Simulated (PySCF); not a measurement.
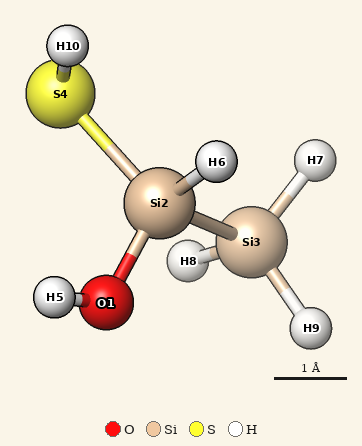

Fig. 1: The structure (ball-and-stick view, seen at a tilt; atoms are numbered from 1 in the order of the input). Bond lengths as drawn: H–O 0.96 Å, H–S 1.34 Å, H–Si 1.49 Å, O–Si 1.65 Å, Si–Si 2.34 Å and S–Si 2.15 Å.

# Si2H6SO: property calculation

- system: Si2H6SO, SMILES O[SiH]([SiH3])S
- method: HF/6-311++G(2d,2p), RHF (PySCF 2.14.0)

The geometry comes from this level: PBE0-D4/def2-TZVP.

### The input (calc.py)
```python
# O[SiH]([SiH3])S
import numpy
from pyscf import gto, scf, lo

system = gto.M(
    atom='''
O       -1.821700       0.570100      -0.189300
Si      -0.179000       0.598200      -0.069100
Si       0.444300      -1.442400       0.879900
S        0.791300       0.773600      -1.977400
H       -2.238300       1.234200      -0.742300
H        0.281400       1.776400       0.716500
H        1.884200      -1.384100       1.246600
H        0.239200      -2.533200      -0.109900
H       -0.357700      -1.730900       2.098200
H        1.039500       2.086900      -1.850200
''',
    verbose=3,
    max_memory=1860,
    basis='6-311++g(2d,2p)',
)

mf = scf.RHF(system)
mf.conv_tol = 1e-10
mf.kernel()
if not mf.converged:
    mf = mf.newton().run(mf.mo_coeff, mf.mo_occ)

e_final = mf.e_tot
print('E(%s) = %.9f' % ('HF', e_final))
mf.analyze()
quad = mf.quad_moment()
occ = mf.mo_coeff[:, mf.mo_occ > 0]
iaos = lo.vec_lowdin(lo.iao.iao(system, occ), mf.get_ovlp())
c = iaos.T @ mf.get_ovlp() @ occ
pop_iao, q_iao = scf.hf.mulliken_pop(lo.iao.reference_mol(system), (c * mf.mo_occ[mf.mo_occ > 0]) @ c.T, numpy.eye(c.shape[0]), verbose=0)
print('IAO charges', numpy.round(q_iao, 4))
```

Run as:
```bash
OMP_NUM_THREADS=1 python calc.py
```

### What the program printed
```
converged SCF energy = -1053.88183168863
E(HF) = -1053.881831689
**** MO energy ****
MO #1   energy= -91.9550598042623  occ= 2
MO #2   energy= -68.8228602430329  occ= 2
MO #3   energy= -68.7747032118551  occ= 2
MO #4   energy= -20.5700203546243  occ= 2
MO #5   energy= -8.95904380713205  occ= 2
MO #6   energy= -6.64132008614454  occ= 2
MO #7   energy= -6.64051466861848  occ= 2
MO #8   energy= -6.63886260154822  occ= 2
MO #9   energy= -6.16389004692185  occ= 2
MO #10  energy= -6.12216589666196  occ= 2
MO #11  energy= -4.27168650138879  occ= 2
MO #12  energy= -4.27097690934333  occ= 2
MO #13  energy= -4.27065503732169  occ= 2
MO #14  energy= -4.22905579759421  occ= 2
MO #15  energy= -4.22885967549295  occ= 2
MO #16  energy= -4.22884433336848  occ= 2
MO #17  energy= -1.35478238472035  occ= 2
MO #18  energy= -0.974801801683924 occ= 2
MO #19  energy= -0.772252700179303 occ= 2
MO #20  energy= -0.709661227120757 occ= 2
MO #21  energy= -0.63607808888307  occ= 2
MO #22  energy= -0.580044456695047 occ= 2
MO #23  energy= -0.555494780266402 occ= 2
MO #24  energy= -0.525985285240616 occ= 2
MO #25  energy= -0.486256193604711 occ= 2
MO #26  energy= -0.485886209810805 occ= 2
MO #27  energy= -0.437814985083759 occ= 2
MO #28  energy= -0.414126616653028 occ= 2
MO #29  energy= -0.380875809734203 occ= 2
MO #30  energy= 0.0400369180734609 occ= 0
MO #31  energy= 0.0571289106346781 occ= 0
MO #32  energy= 0.0612205905545519 occ= 0
MO #33  energy= 0.0669591573925449 occ= 0
MO #34  energy= 0.086883160722428  occ= 0
MO #35  energy= 0.0908642314992427 occ= 0
MO #36  energy= 0.0930159497248173 occ= 0
MO #37  energy= 0.0954227736984632 occ= 0
MO #38  energy= 0.0974131712441164 occ= 0
MO #39  energy= 0.109619345248978  occ= 0
MO #40  energy= 0.112170352824812  occ= 0
MO #41  energy= 0.116300242036067  occ= 0
MO #42  energy= 0.123387387278979  occ= 0
MO #43  energy= 0.131598102014461  occ= 0
MO #44  energy= 0.155298982809261  occ= 0
MO #45  energy= 0.159736474968821  occ= 0
MO #46  energy= 0.165560887614892  occ= 0
MO #47  energy= 0.178888928336404  occ= 0
MO #48  energy= 0.184948423195017  occ= 0
MO #49  energy= 0.190961080798715  occ= 0
MO #50  energy= 0.201266090423775  occ= 0
MO #51  energy= 0.21335483153687   occ= 0
MO #52  energy= 0.225919034273591  occ= 0
MO #53  energy= 0.231662813542044  occ= 0
MO #54  energy= 0.247906600087225  occ= 0
MO #55  energy= 0.262610219228732  occ= 0
MO #56  energy= 0.284870504389703  occ= 0
MO #57  energy= 0.316036769298711  occ= 0
MO #58  energy= 0.329660778019457  occ= 0
MO #59  energy= 0.344267900331795  occ= 0
MO #60  energy= 0.359531888736404  occ= 0
MO #61  energy= 0.369181363760989  occ= 0
MO #62  energy= 0.378034052489565  occ= 0
MO #63  energy= 0.379656055511975  occ= 0
MO #64  energy= 0.408920522909331  occ= 0
MO #65  energy= 0.418054234748046  occ= 0
MO #66  energy= 0.438530707923486  occ= 0
MO #67  energy= 0.453469373776303  occ= 0
MO #68  energy= 0.464989216515894  occ= 0
MO #69  energy= 0.467724062466419  occ= 0
MO #70  energy= 0.48225853683951   occ= 0
MO #71  energy= 0.50615188984291   occ= 0
MO #72  energy= 0.525672910120042  occ= 0
MO #73  energy= 0.545476630362393  occ= 0
MO #74  energy= 0.56196448477771   occ= 0
MO #75  energy= 0.573039331362245  occ= 0
MO #76  energy= 0.58925622864725   occ= 0
MO #77  energy= 0.596172861456927  occ= 0
MO #78  energy= 0.606999296827218  occ= 0
MO #79  energy= 0.608301194677092  occ= 0
MO #80  energy= 0.658424123530851  occ= 0
MO #81  energy= 0.672996359281312  occ= 0
MO #82  energy= 0.72199402379084   occ= 0
MO #83  energy= 0.752841176293197  occ= 0
MO #84  energy= 0.756157625208796  occ= 0
MO #85  energy= 0.784669054409814  occ= 0
MO #86  energy= 0.792913146341237  occ= 0
MO #87  energy= 0.825223075663017  occ= 0
MO #88  energy= 0.836261626970623  occ= 0
MO #89  energy= 0.843464475035388  occ= 0
MO #90  energy= 0.888680516077709  occ= 0
MO #91  energy= 0.912079728530419  occ= 0
MO #92  energy= 0.920428400733288  occ= 0
MO #93  energy= 0.945792768029956  occ= 0
MO #94  energy= 0.972749142382523  occ= 0
MO #95  energy= 0.978981399046675  occ= 0
MO #96  energy= 1.01395641612884   occ= 0
MO #97  energy= 1.03126014987693   occ= 0
MO #98  energy= 1.04706302669517   occ= 0
MO #99  energy= 1.06672390793428   occ= 0
MO #100 energy= 1.06989816973986   occ= 0
MO #101 energy= 1.11813794728977   occ= 0
MO #102 energy= 1.14200367505895   occ= 0
MO #103 energy= 1.16990125550254   occ= 0
MO #104 energy= 1.19116500081376   occ= 0
MO #105 energy= 1.22844883621452   occ= 0
MO #106 energy= 1.27071443726318   occ= 0
MO #107 energy= 1.31451687877636   occ= 0
MO #108 energy= 1.32598318040985   occ= 0
MO #109 energy= 1.36724531530834   occ= 0
MO #110 energy= 1.38615442910179   occ= 0
MO #111 energy= 1.41802128752599   occ= 0
MO #112 energy= 1.51013403310451   occ= 0
MO #113 energy= 1.53106087643695   occ= 0
MO #114 energy= 1.54835160812551   occ= 0
MO #115 energy= 1.58912304504495   occ= 0
MO #116 energy= 1.60461669112817   occ= 0
MO #117 energy= 1.61339359783373   occ= 0
MO #118 energy= 1.64795615367436   occ= 0
MO #119 energy= 1.65201105115094   occ= 0
MO #120 energy= 1.77455303073638   occ= 0
MO #121 energy= 1.86451001731093   occ= 0
MO #122 energy= 1.90023190964788   occ= 0
MO #123 energy= 1.93319739056067   occ= 0
MO #124 energy= 1.97556729646419   occ= 0
MO #125 energy= 2.00834290179226   occ= 0
MO #126 energy= 2.03760101882886   occ= 0
MO #127 energy= 2.06399540774626   occ= 0
MO #128 energy= 2.08998223461573   occ= 0
MO #129 energy= 2.09271878818855   occ= 0
MO #130 energy= 2.09986933959987   occ= 0
MO #131 energy= 2.12439314130698   occ= 0
MO #132 energy= 2.14866161303594   occ= 0
MO #133 energy= 2.16737274967256   occ= 0
MO #134 energy= 2.21499034029781   occ= 0
MO #135 energy= 2.22745383906919   occ= 0
MO #136 energy= 2.27152093601098   occ= 0
MO #137 energy= 2.32105827007537   occ= 0
MO #138 energy= 2.54462238580383   occ= 0
MO #139 energy= 2.57382537855348   occ= 0
MO #140 energy= 2.57935936583672   occ= 0
MO #141 energy= 2.65125640943519   occ= 0
MO #142 energy= 2.694012033287     occ= 0
MO #143 energy= 2.79000388872924   occ= 0
MO #144 energy= 2.85050896948635   occ= 0
MO #145 energy= 2.99528344837254   occ= 0
MO #146 energy= 3.08550342541723   occ= 0
MO #147 energy= 3.10736443974393   occ= 0
MO #148 energy= 3.13418014979002   occ= 0
MO #149 energy= 3.15426170984859   occ= 0
MO #150 energy= 3.23529254707418   occ= 0
MO #151 energy= 4.06969824029099   occ= 0
MO #152 energy= 4.11734140162913   occ= 0
MO #153 energy= 4.15375708278492   occ= 0
MO #154 energy= 4.16632252459045   occ= 0
MO #155 energy= 4.17934660011155   occ= 0
MO #156 energy= 4.19430033592258   occ= 0
MO #157 energy= 4.20801546119977   occ= 0
MO #158 energy= 4.25283015169216   occ= 0
MO #159 energy= 4.26154425067602   occ= 0
MO #160 energy= 4.27397283197822   occ= 0
MO #161 energy= 4.2961065690009    occ= 0
MO #162 energy= 4.30075747375312   occ= 0
MO #163 energy= 4.32118414678118   occ= 0
MO #164 energy= 4.43749821751319   occ= 0
MO #165 energy= 4.48151897710024   occ= 0
MO #166 energy= 4.49584227063397   occ= 0
MO #167 energy= 4.50052107428592   occ= 0
MO #168 energy= 4.56825987316899   occ= 0
MO #169 energy= 5.60891389710851   occ= 0
MO #170 energy= 5.65352570766578   occ= 0
MO #171 energy= 6.22092837670773   occ= 0
MO #172 energy= 6.26759372155631   occ= 0
MO #173 energy= 6.37988612600725   occ= 0
MO #174 energy= 7.41756164531356   occ= 0
MO #175 energy= 7.44055803684474   occ= 0
MO #176 energy= 7.46221008342593   occ= 0
MO #177 energy= 7.71270619792227   occ= 0
MO #178 energy= 7.95378482786475   occ= 0
MO #179 energy= 8.54688769710418   occ= 0
MO #180 energy= 12.2662636327745   occ= 0
MO #181 energy= 12.2931135255974   occ= 0
MO #182 energy= 12.3027439292466   occ= 0
MO #183 energy= 12.3503610609083   occ= 0
MO #184 energy= 12.3856156697617   occ= 0
MO #185 energy= 12.4598882142469   occ= 0
MO #186 energy= 18.4274722007914   occ= 0
MO #187 energy= 18.5429910021087   occ= 0
MO #188 energy= 18.6416934808833   occ= 0
MO #189 energy= 51.6673953121899   occ= 0
MO #190 energy= 144.037464678616   occ= 0
MO #191 energy= 144.102357105758   occ= 0
MO #192 energy= 192.413929090646   occ= 0
 ** Mulliken atomic charges  **
charge of    0O =     -0.81434
charge of    1Si =      0.84859
charge of    2Si =      0.35242
charge of    3S =     -0.32632
charge of    4H =      0.35582
charge of    5H =     -0.15574
charge of    6H =     -0.11942
charge of    7H =     -0.11506
charge of    8H =     -0.11587
charge of    9H =      0.08993
Dipole moment(X, Y, Z, Debye): -0.21935,  1.72304,  0.12551
Traceless quadrupole moment (Debye*A):

IAO charges [-0.861   0.9356  0.456  -0.3452  0.3769 -0.1909 -0.1549 -0.1491 -0.1502
  0.0828]
```

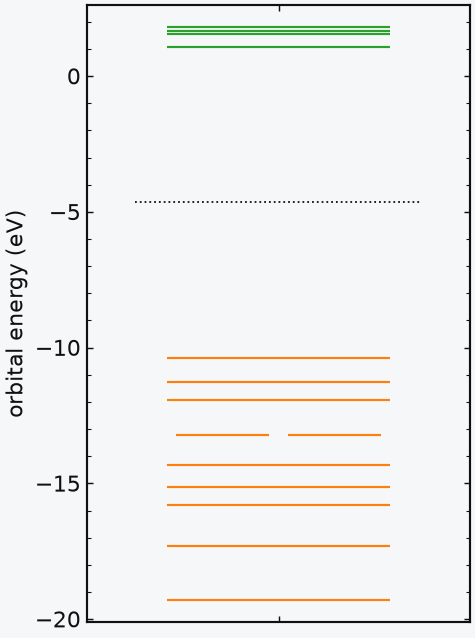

Fig. 2: Orbital energies near the frontier; the dotted line parts filled from empty levels, and levels within 0.02 eV of each other stand side by side. Highest filled −10.36 eV, lowest empty 1.09 eV, 11.45 eV apart.

### Key numbers

| quantity | value |
| --- | --- |
| outcome | converged |
| total energy | −1053.881832 hartree |
| basis functions | 192 |
| HOMO | −10.36 eV |
| LUMO | 1.09 eV |
| dipole moment | 1.74 D |
| hardware | 1 thread of Arm Neoverse V2, 24 GiB of memory available, shared host |
| wall time | 14 s |
| peak memory | 1.4 GiB |
